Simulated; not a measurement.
# VAsS3: a trial structure relaxed, part 2 of 4

Where does VAsS3 go from the start given, tetragonal perovskite type (P4mm, No. 99)?

DFT PBE, scalar-relativistic, plane waves, PAW.

## Step 3: Rough relaxation on the coarse mesh

Contents of input.yaml:

```yaml
crystal:
  lattice:
    - [4.3479833668, 0.0, 0.0]
    - [0.0, 4.3479833668, 0.0]
    - [0.0, 0.0, 4.4024693739]
  atoms:
    - { symbol: V, position: [0.0, 0.0, 0.0], spin: 3.08 }
    - { symbol: As, position: [0.5, 0.5, 0.515] }
    - { symbol: S, position: [0.5, 0.5, 0.975], spin: -0.12 }
    - { symbol: S, position: [0.0, 0.5, 0.485], spin: -0.12 }
    - { symbol: S, position: [0.5, 0.0, 0.485], spin: -0.12 }
basis:
  ecutwfc: 420
kpoints:
  mp_grid: { grid: [4, 4, 4] }
hamiltonian:
  xc: pbe
scf:
  occupations: { method: gaussian, width: 0.1 }
  lower_state_search: "off"
output:
  forces: true
  stress: true
  eigenvalues: true
  populations: true
magnetization:
  spin_polarized: true
relax:
  adjacent_minimum: "off"
  f_tol: 0.04
  max_steps: 70
  cell: { stress_tol: 0.4 }
```

The run is started by

```bash
$ dft run input.yaml --threads 1 --pin off --max-ram 2560MiB --backend cpu --events-out ev --progress --plain --runs-dir out
```

What it wrote:

```text
Warning: RAYON_NUM_THREADS=1 ignored (pool sized by the plan → 1); use --threads N
Engine: dft, aarch64-unknown-linux-gnu
Pseudopotentials: kind: paw
Pseudopotential: V, paw, valence charge 13, recommended cutoff 420 eV (normal), V.paw
Pseudopotential: As, paw, valence charge 15, recommended cutoff 420 eV (normal), As.paw
Pseudopotential: S, paw, valence charge 6, recommended cutoff 420 eV (normal), S.paw
Functional definition: PBE
  parameter kappa = 0.804
  parameter beta = 0.06672455060314922
  exchange = pbe_x(kappa = kappa, mu = beta*pi^2/3)
  correlation = pbe_c(beta = beta)
Crystal: 5 atoms, lattice volume = 83.229 Å³
Basis set: ecut = 420 eV, 1615 PW (Γ), exchange–correlation on 60×60×60 points (8 copies of the dense FFT grid, shifted against one another)
Bands: 30, of which v1, the nominal top of the filled ones, is band 23 counted from 1 (22 counted from 0)
Symmetry: 8 space group operations
Space group: P4mm (ITA 99), of the structure as read, at distance tolerance 4.4e-5 Å
Magnetic group: BNS 99.163 (UNI 823), of the structure as read, at distance tolerance 4.4e-5 Å
k-points: 18 of 64 (time reversal used)
Non-local potential: V, projectors of the file, l = 0: 3, l = 1: 2, l = 2: 3, l = 3: 1
Non-local potential: As, projectors of the file, l = 0: 2, l = 1: 2, l = 2: 3, l = 3: 1
Non-local potential: S, projectors of the file, l = 0: 2, l = 1: 2, l = 2: 2
PAW form: soft (Blöchl's): semilocal exchange-correlation on the pseudo side does not see the compensation charge
PAW one-centre angular grid: V, 590 points (default); XC on 64 Gauss nodes
PAW one-centre angular grid: As, 590 points (default); XC on 64 Gauss nodes
PAW one-centre angular grid: S, 110 points (default); XC on 64 Gauss nodes
Initial density: superposition of atomic densities (chi_scale 0.1, normalization cell, long waves kept (reshape's long-wave potential 0.01 eV rms))
Starting moments: Σ|m| = 3.44 μB on 4 of 5 sites
Initial wavefunctions: pseudopotential atomic-orbital guess
Functional: x = pbe(κ = 0.804, μ = 0.2195149727645171), c = pbe(β = 0.06672455060314922)
SCF iter   1: F=—  HF=-10473.771095 eV  |F-HF|=—  |Δ(HF+E_count)|=         —  Δρ=1.12e-1 (↑1.12e-1 ↓5.10e-2)  dr2=3.58e1  dr2_m=8.66e-1  M=3.540 μB ∫|m|=4.646 μB  β_m=1.00  ethr=3.10e-3  ⟨swp⟩=6.0  Hψ=4419  notcnv=0
preconditioner: auto → Resta (q_TF=auto, 2.472 Å⁻¹)  ε∞=7.9  [insulator: Δε(μ)=0.103 eV  Ē_g=8.184 eV  σ=0.100 eV  W_gap=0.54  n_scr=18 (ndim 8)  ℏωp=21.5 eV  f_vac=0.000  D(μ)=2.22/eV (n_scr^D=18)  ε∞_Penn≈7.9]
spin=Collinear: Resta preconditioning applied to the charge; magnetization (m = ρ↑ − ρ↓) channel mixes plain (no charge-response kernel on spin).
SCF iter   2: F=—  HF=-10471.294859 eV  |F-HF|=—  |Δ(HF+E_count)|=    2.48e0  Δρ=9.46e-2 (↑9.46e-2 ↓2.43e-2)  dr2=7.82e0  dr2_m=2.20e0  M=2.306 μB ∫|m|=2.789 μB  β_m=0.30  ethr=3.10e-3  ⟨swp⟩=3.3  Hψ=2627  notcnv=0  defer=56
preconditioner: auto → Kerker (q_TF=auto, 2.472 Å⁻¹)  [metal: Δε(μ)=0.029 eV  Ē_g=9.490 eV  σ=0.100 eV  W_gap=0.16  n_scr=18 (ndim 8)  ℏωp=21.5 eV  f_vac=0.000  D(μ)=4.77/eV (n_scr^D=40)]
spin=Collinear: Kerker preconditioning applied to the charge; magnetization (m = ρ↑ − ρ↓) channel mixes plain (no charge-response kernel on spin).
SCF iter   3: F=—  HF=-10470.568214 eV  |F-HF|=—  |Δ(HF+E_count)|=   7.27e-1  Δρ=2.19e-2 (↑2.19e-2 ↓1.78e-2)  dr2=1.07e0  dr2_m=1.40e-1  M=2.866 μB ∫|m|=3.584 μB  β_m=0.30  ethr=3.10e-3  ⟨swp⟩=2.8  Hψ=2293  notcnv=0  defer=59
SCF iter   4: F=—  HF=-10470.502986 eV  |F-HF|=—  |Δ(HF+E_count)|=   6.52e-2  Δρ=1.95e-2 (↑1.95e-2 ↓1.68e-2)  dr2=1.38e0  dr2_m=8.54e-3  M=3.078 μB ∫|m|=3.856 μB  β_m=0.30  ethr=2.33e-3  ⟨swp⟩=3.0  Hψ=2259  notcnv=0  defer=50
SCF iter   5: F=—  HF=-10470.325077 eV  |F-HF|=—  |Δ(HF+E_count)|=   1.78e-1  Δρ=2.06e-2 (↑2.06e-2 ↓9.31e-3)  dr2=2.13e-1  dr2_m=1.61e-1  M=2.527 μB ∫|m|=3.478 μB  β_m=0.30  ethr=2.33e-3  ⟨swp⟩=2.2  Hψ=1670  notcnv=0  defer=49
SCF iter   6: F=—  HF=-10470.497771 eV  |F-HF|=—  |Δ(HF+E_count)|=   1.73e-1  Δρ=3.14e-2 (↑3.14e-2 ↓1.19e-2)  dr2=2.40e0  dr2_m=8.74e-2  M=3.176 μB ∫|m|=3.988 μB  β_m=0.30  ethr=4.63e-4  ⟨swp⟩=2.7  Hψ=2150  notcnv=0  defer=56
SCF iter   7: F=—  HF=-10470.327629 eV  |F-HF|=—  |Δ(HF+E_count)|=   1.70e-1  Δρ=1.03e-2 (↑1.03e-2 ↓7.13e-3)  dr2=1.42e-2  dr2_m=5.74e-2  M=2.690 μB ∫|m|=3.592 μB  β_m=0.30  ethr=4.63e-4  ⟨swp⟩=2.4  Hψ=1999  notcnv=0  defer=56
SCF iter   8: F=—  HF=-10470.332618 eV  |F-HF|=—  |Δ(HF+E_count)|=   4.99e-3  Δρ=6.85e-3 (↑6.85e-3 ↓5.01e-3)  dr2=4.65e-3  dr2_m=2.66e-2  M=2.695 μB ∫|m|=3.607 μB  β_m=0.30  ethr=3.08e-5  ⟨swp⟩=1.5  Hψ=1244  notcnv=0  defer=52
Mixer restart at iter 8: flushing history
spin-set hold released at iteration 8 (site moments contracting): the magnetisation degrees of freedom join the quasi-Newton model from the next iteration; the mixer history was flushed
SCF iter   9: F=—  HF=-10470.335416 eV  |F-HF|=—  |Δ(HF+E_count)|=   2.80e-3  Δρ=3.75e-3 (↑3.32e-3 ↓3.75e-3)  dr2=1.43e-3  dr2_m=9.35e-3  M=2.722 μB ∫|m|=3.633 μB  β_m=0.49  ethr=1.01e-5  ⟨swp⟩=1.8  Hψ=1340  notcnv=0  defer=52
SCF iter  10: F=—  HF=-10470.341005 eV  |F-HF|=—  |Δ(HF+E_count)|=   5.59e-3  Δρ=6.60e-3 (↑6.60e-3 ↓1.63e-3)  dr2=4.05e-2  dr2_m=1.18e-2  M=2.621 μB ∫|m|=3.573 μB  β_m=0.28  ethr=3.11e-6  ⟨swp⟩=2.5  Hψ=1913  notcnv=0  defer=52  recentre
SCF iter  11: F=—  HF=-10470.338807 eV  |F-HF|=—  |Δ(HF+E_count)|=   2.20e-3  Δρ=1.26e-3 (↑1.18e-3 ↓1.26e-3)  dr2=3.18e-4  dr2_m=1.06e-3  M=2.705 μB ∫|m|=3.634 μB  β_m=0.46  ethr=3.11e-6  ⟨swp⟩=2.0  Hψ=1973  notcnv=0  defer=52
SCF iter  12: F=—  HF=-10470.339436 eV  |F-HF|=—  |Δ(HF+E_count)|=   6.29e-4  Δρ=3.58e-4 (↑3.58e-4 ↓7.39e-5)  dr2=5.17e-5  dr2_m=2.51e-5  M=2.694 μB ∫|m|=3.636 μB  β_m=0.73  ethr=6.91e-7  ⟨swp⟩=2.0  Hψ=1842  notcnv=0  defer=52
SCF iter  13: F=—  HF=-10470.339514 eV  |F-HF|=—  |Δ(HF+E_count)|=   7.75e-5  Δρ=1.80e-4 (↑1.80e-4 ↓2.95e-5)  dr2=3.36e-5  dr2_m=6.18e-6  M=2.694 μB ∫|m|=3.638 μB  β_m=0.81  ethr=1.12e-7  ⟨swp⟩=2.0  Hψ=1881  notcnv=0  defer=52
SCF iter  14: F=—  HF=-10470.339517 eV  |F-HF|=—  |Δ(HF+E_count)|=   3.31e-6  Δρ=1.96e-5 (↑1.96e-5 ↓1.15e-5)  dr2=6.21e-7  dr2_m=5.97e-8  M=2.691 μB ∫|m|=3.637 μB  β_m=0.80  ethr=7.30e-8  ⟨swp⟩=2.0  Hψ=1361  notcnv=0  defer=52
SCF iter  15: F=—  HF=-10470.339518 eV  |F-HF|=—  |Δ(HF+E_count)|=   2.17e-7  Δρ=2.97e-5 (↑2.97e-5 ↓7.61e-6)  dr2=1.32e-6  dr2_m=1.76e-7  M=2.691 μB ∫|m|=3.636 μB  β_m=0.80  ethr=1.35e-9  ⟨swp⟩=2.0  Hψ=1784  notcnv=0  defer=52
SCF iter  16: F=-10470.339517 eV  HF=-10470.339518 eV  |F-HF|=3.36e-8  |Δ(HF+E_count)|=   6.61e-9  Δρ=5.15e-6 (↑5.15e-6 ↓1.60e-6)  dr2=4.58e-8  dr2_m=5.32e-9  M=2.691 μB ∫|m|=3.636 μB  ethr=2.17e-10  ⟨swp⟩=7.0  Hψ=4339  notcnv=0
SCF 1 converged in 16 iterations: F = -10470.339517 eV  dr2 = 4.58e-8
relax step   1: F+E_penalty+E_count = -10470.33951748 eV  Δ(F+E_penalty+E_count) = +0.000e0 eV  max|allowed force component| = 3.180e0 eV/Å  Δτ_max = 0.0000 Å  P = +23.712 GPa  Ω = 83.229 Å³  (16 SCF iters, dr2 threshold 1.00e-7 eV, accepted)
[... from here on, the SCF cycles and remarks between the steps are left out ...]
relax step   2: F+E_penalty+E_count = -10471.51427940 eV  Δ(F+E_penalty+E_count) = -1.175e0 eV  max|allowed force component| = 1.004e0 eV/Å  Δτ_max = 0.0877 Å  P = +8.103 GPa  Ω = 93.352 Å³  energy of the carried Pulay correction = -1.358e-3 eV  (11 SCF iters, dr2 threshold 5.00e-7 eV, accepted)
relax step   3: F+E_penalty+E_count = -10472.15344170 eV  Δ(F+E_penalty+E_count) = -6.392e-1 eV  max|allowed force component| = 1.667e0 eV/Å  Δτ_max = 0.1939 Å  P = +2.261 GPa  Ω = 100.309 Å³  energy of the carried Pulay correction = -2.205e-3 eV  (10 SCF iters, dr2 threshold 5.00e-7 eV, accepted)
relax step   4: F+E_penalty+E_count = -10472.92862300 eV  Δ(F+E_penalty+E_count) = -7.752e-1 eV  max|allowed force component| = 2.508e0 eV/Å  Δτ_max = 0.1949 Å  P = +0.879 GPa  Ω = 103.033 Å³  energy of the carried Pulay correction = -2.520e-3 eV  (12 SCF iters, dr2 threshold 5.00e-7 eV, accepted)
relax step   5: F+E_penalty+E_count = -10473.77748203 eV  Δ(F+E_penalty+E_count) = -8.489e-1 eV  max|allowed force component| = 1.994e0 eV/Å  Δτ_max = 0.1951 Å  P = +0.880 GPa  Ω = 104.414 Å³  energy of the carried Pulay correction = -2.676e-3 eV  (10 SCF iters, dr2 threshold 5.00e-7 eV, accepted)
relax step   6: F+E_penalty+E_count = -10474.36200324 eV  Δ(F+E_penalty+E_count) = -5.845e-1 eV  max|allowed force component| = 7.415e-1 eV/Å  Δτ_max = 0.1992 Å  P = +2.279 GPa  Ω = 105.950 Å³  energy of the carried Pulay correction = -2.847e-3 eV  (12 SCF iters, dr2 threshold 5.00e-7 eV, accepted)
relax step   7: F+E_penalty+E_count = -10474.62799546 eV  Δ(F+E_penalty+E_count) = -2.660e-1 eV  max|allowed force component| = 4.241e-1 eV/Å  Δτ_max = 0.0984 Å  P = +1.743 GPa  Ω = 109.077 Å³  energy of the carried Pulay correction = -3.187e-3 eV  (12 SCF iters, dr2 threshold 5.00e-7 eV, accepted)
relax step   8: F+E_penalty+E_count = -10474.74468430 eV  Δ(F+E_penalty+E_count) = -1.167e-1 eV  max|allowed force component| = 1.742e-1 eV/Å  Δτ_max = 0.1150 Å  P = +0.970 GPa  Ω = 113.083 Å³  energy of the carried Pulay correction = -3.607e-3 eV  (10 SCF iters, dr2 threshold 5.00e-7 eV, accepted)
relax step   9: F+E_penalty+E_count = -10474.74543741 eV  Δ(F+E_penalty+E_count) = -7.531e-4 eV  max|allowed force component| = 1.745e-1 eV/Å  Δτ_max = 0.0372 Å  P = -0.325 GPa  Ω = 115.385 Å³  energy of the carried Pulay correction = -3.840e-3 eV  (10 SCF iters, dr2 threshold 5.00e-7 eV, accepted)
relax step  10: F+E_penalty+E_count = -10474.75352407 eV  Δ(F+E_penalty+E_count) = -8.087e-3 eV  max|allowed force component| = 2.172e-2 eV/Å  Δτ_max = 0.0272 Å  P = -0.019 GPa  Ω = 114.434 Å³  energy of the carried Pulay correction = -3.744e-3 eV  (9 SCF iters, dr2 threshold 5.00e-7 eV, accepted)
relax step  11: F+E_penalty+E_count = -10474.87862928 eV  Δ(F+E_penalty+E_count) = -1.251e-1 eV  max|allowed force component| = 3.356e-2 eV/Å  Δτ_max = 0.0000 Å  P = +1.478 GPa  Ω = 114.434 Å³  stress off target by 3.60e0 GPa  SCF on the basis re-selected at this cell (its energy is not comparable with the rows above)  (10 SCF iters)
relax step  12: F+E_penalty+E_count = -10474.94618165 eV  Δ(F+E_penalty+E_count) = -6.755e-2 eV  max|allowed force component| = 1.110e-1 eV/Å  Δτ_max = 0.0494 Å  P = +0.783 GPa  Ω = 118.300 Å³  energy of the carried Pulay correction = -4.411e-4 eV  (11 SCF iters, dr2 threshold 5.00e-7 eV, accepted)
relax step  13: F+E_penalty+E_count = -10474.96728758 eV  Δ(F+E_penalty+E_count) = -2.111e-2 eV  max|allowed force component| = 1.829e-1 eV/Å  Δτ_max = 0.0352 Å  P = -0.165 GPa  Ω = 122.589 Å³  energy of the carried Pulay correction = -1.189e-3 eV  (9 SCF iters, dr2 threshold 5.00e-7 eV, accepted)
relax step  14: F+E_penalty+E_count = -10474.96897908 eV  Δ(F+E_penalty+E_count) = -1.692e-3 eV  max|allowed force component| = 1.908e-2 eV/Å  Δτ_max = 0.0049 Å  P = -0.082 GPa  Ω = 122.082 Å³  energy of the carried Pulay correction = -1.079e-3 eV  (6 SCF iters, dr2 threshold 5.00e-7 eV, accepted)
relax step  15: F+E_penalty+E_count = -10474.97076318 eV  Δ(F+E_penalty+E_count) = -1.784e-3 eV  max|allowed force component| = 1.857e-2 eV/Å  Δτ_max = 0.0000 Å  P = -0.073 GPa  Ω = 122.082 Å³  stress off target by 1.55e-1 GPa  SCF on the basis re-selected at this cell (its energy is not comparable with the rows above)  (8 SCF iters)
basis re-selected at this cell: Δ(F+E_penalty+E_count) = -1.784e-3 eV, ΔP = +0.009 GPa vs the last step (what re-selecting the basis moved, of the pressure what is left beyond the Pulay correction that the steps carried, after the strain that the cell walked since its last selection, with what the two solves' SCF thresholds leave and, on support functions, any second-order correction that the steps lacked; it is no measure of the basis error at this ecutwfc). This SCF's stress stands 1.55e-1 GPa from its target on what of the cell is left free (relax.cell.stress_tol is 4.00e-1 GPa) and its largest allowed force component is 1.86e-2 eV/Å (relax.f_tol is 4.00e-2 eV/Å): within both
SCF converged after 8 iterations
Magnetization: 2.4136 μB (24.2068 up, 21.7932 down)
Absolute magnetization: 2.8781 μB (∫|ρ↑−ρ↓|, with the PAW one-centre terms)
Spin contamination: 0.1324 ħ² per cell (⟨S²⟩ above its minimum at these occupations)
Per-site moments (μB) at R_I (Å): [(2.0728547940471094, 0.9961376149360168), (0.005941615647869918, 0.8781815740059933), (-0.009945639539947692, 0.8781815740059933), (-0.08076819485627032, 0.9961376149360168), (-0.08076819485627025, 0.9961376149360168)]
Free energy (F): -10474.970763 eV
Harris-Foulkes:  -10474.970763 eV  (|F-HF|=3.20e-10)
Internal energy: -10474.948659 eV  (E = F + TS)
E sigma→0 (E₀):  -10474.959711 eV
Entropy (-TS):   -0.022104 eV (-4.421 meV/atom)
Fermi energy:    5.681519 eV
--- Per-component energies (eV) ---
  E_band       = -614.175494
  E_kinetic    = 754.275036
  E_local      = -4717.704659  (includes V_loc(G=0)·N_el)
  E_nonlocal   = -624.421949
  E_hartree    = 2230.452297
  E_xc         = -497.586912
  E_vxc        = -502.184183  (∫ρ·V_xc dr)
  E_paw        = -4751.848425  (= ΣΔE_a)
  E_vpaw       = 14.955440  (= ΣTr[D̂ρ^β])
  E_aug_tail   = 0.000289  (compensation charges beyond the density's cutoff)
  E_ewald      = -2868.114337
  E_smearing   = -0.022104  (= −TS)
  E_closure    = -0.000000  (closes the sum)
  Σ components = -10474.970763   (vs F -10474.970763, Δ=0.00e0)
--- Forces (eV/Å), atoms counted from 1 ---
  atom   1  V      0.00000000     0.00000000    -0.00631288
  atom   2  As     0.00000000     0.00000000    -0.01857575
  atom   3  S     -0.00000000     0.00000000     0.00962721
  atom   4  S      0.00000000     0.00000000     0.00762461
  atom   5  S     -0.00000000    -0.00000000     0.00762461
  max |Σ_I F_I| component: 1.22e-5 eV/Å
--- Stress (GPa, compression-positive) ---
       -0.154522      -0.000000       0.000000
       -0.000000      -0.154522       0.000000
        0.000000       0.000000       0.091347
  P = ⅓ Tr σ = -0.0726 GPa (-0.726 kbar)
--- Band table (eV; the first three rows and the last of 36) ---
  k-point 0 ↑: bands = ["-59.3544", "-33.2996", "-33.1945", "-33.1945", "-30.8798", "-30.8788", "-30.8169", "-30.8130", "-30.8130", "-9.5447", "-6.8490", "-6.4683", "-3.2038", "-0.3589", "-0.3589", "2.2583", "2.8301", "2.9995", "3.0465", "3.0465", "4.6102", "4.6102", "4.7777", "5.7083", "6.4179", "6.4179", "7.3398", "8.0520", "8.0520", "8.0901"]
[... 3 lines left out ...]
--- Relaxed structure (13 steps of the walk, 13 accepted, 2 SCFs on fresh bases) ---
  F+E_penalty+E_count = -10474.97076318 eV   max|allowed force component| = 1.857e-2 eV/Å   (the final SCF, on the basis selected at the relaxed cell)
  cell:  # Å, volume = 122.0824 Å³
    - [4.543532060255479, -2.876927526210824e-34, -2.6851323577967692e-33]
    - [-1.9179516841405494e-34, 4.543532060255479, 0.0]
    - [-2.718780632955427e-33, 0.0, 5.913791170918721]
  atoms:
    - { symbol: V, position: [-1.3543130937268915e-33, -1.1324626696829664e-83, 0.23811135972461725] }
    - { symbol: As, position: [0.5, 0.5, 0.5543507152927757] }
    - { symbol: S, position: [0.5, 0.5, 0.91434398633731] }
    - { symbol: S, position: [4.636556764868761e-33, 0.5, 0.37659696932264874] }
    - { symbol: S, position: [0.5, 5.345529420184391e-51, 0.37659696932264874] }
--- Löwdin populations: 5 sites ---
  site symbol       q [e]    m [muB]
     0      V     12.1847     2.6359
     1     As     14.4541     0.0368
     2      S      6.4433    -0.0279
     3      S      6.3066    -0.1374
     4      S      6.3066    -0.1374
  spilling = 0.006621 (of n_electrons = 46.000000)
```

Wall time 2.6 min (1 thread of Arm Neoverse V2, shared host); peak memory 0.42 GiB.

Step by step:

| step | E - E(step 1) (eV/cell) | largest force component (eV/Å) | pressure (GPa) | volume (Å³) |
| --- | --- | --- | --- | --- |
| 1 | 0.0000 | 3.1799 | 23.71 | 83.23 |
| 2 | -1.1748 | 1.0037 | 8.10 | 93.35 |
| 3 | -1.8139 | 1.6669 | 2.26 | 100.31 |
| 4 | -2.5891 | 2.5082 | 0.88 | 103.03 |
| 5 | -3.4380 | 1.9941 | 0.88 | 104.41 |
| 6 | -4.0225 | 0.7415 | 2.28 | 105.95 |
| 7 | -4.2885 | 0.4241 | 1.74 | 109.08 |
| 8 | -4.4052 | 0.1742 | 0.97 | 113.08 |
| 9 | -4.4059 | 0.1745 | -0.32 | 115.39 |
| 10 | -4.4140 | 0.0217 | -0.02 | 114.43 |
| 11 | -4.5391 | 0.0336 | 1.48 | 114.43 |
| 12 | -4.6067 | 0.1110 | 0.78 | 118.30 |
| 13 | -4.6278 | 0.1829 | -0.16 | 122.59 |
| 14 | -4.6295 | 0.0191 | -0.08 | 122.08 |
| 15 | -4.6312 | 0.0186 | -0.07 | 122.08 |

Step 1 is the start. Steps 11, 15 each repeat the geometry before them on a plane-wave basis chosen anew, so the energy can jump there without any move.

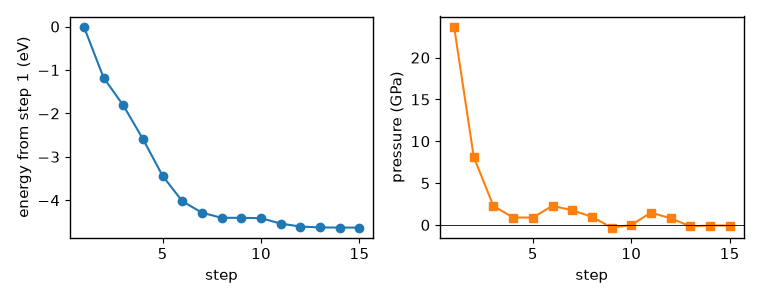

Energy and pressure along the relaxation.

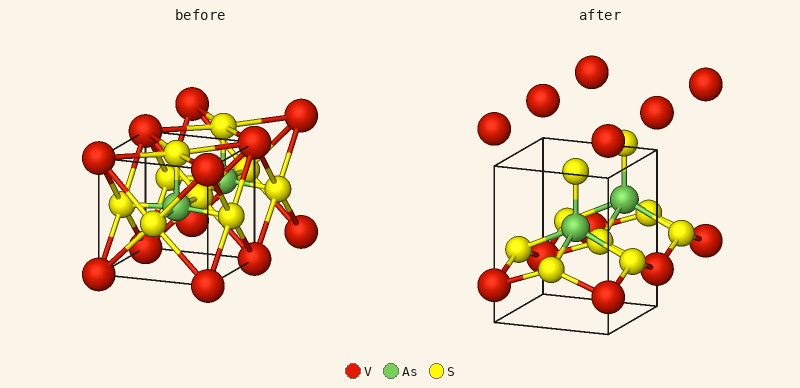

Before and after, at one scale.

|  | before | after | change |
| --- | --- | --- | --- |
| a (Å) | 4.348 | 4.544 | +4.5 % |
| b (Å) | 4.348 | 4.544 | +4.5 % |
| c (Å) | 4.402 | 5.914 | +34.3 % |
| volume (Å³/atom) | 16.65 | 24.42 | +46.7 % |
| shortest distance (Å) | 2.025 | 2.129 | +5.1 % |
| space group (0.01 Å) | P4mm | P4mm | same |

The end holds layers, chains or molecules that no bond joins, and this functional has no dispersion term, so the space between them comes out too large.

Forces and stress were held to the start's 8 operations: a distortion of lower symmetry was not tested.

By site:

```csv
atom,moment in the atom's sphere (μB),Löwdin electrons
V1,2.07,12.18
As2,0.01,14.45
S3,-0.01,6.44
S4,-0.08,6.31
S5,-0.08,6.31
```

The Löwdin counts miss 0.30 of the 46 electrons, which the atomic orbitals do not span, so they are no charges.

[end of part 2 of 4]
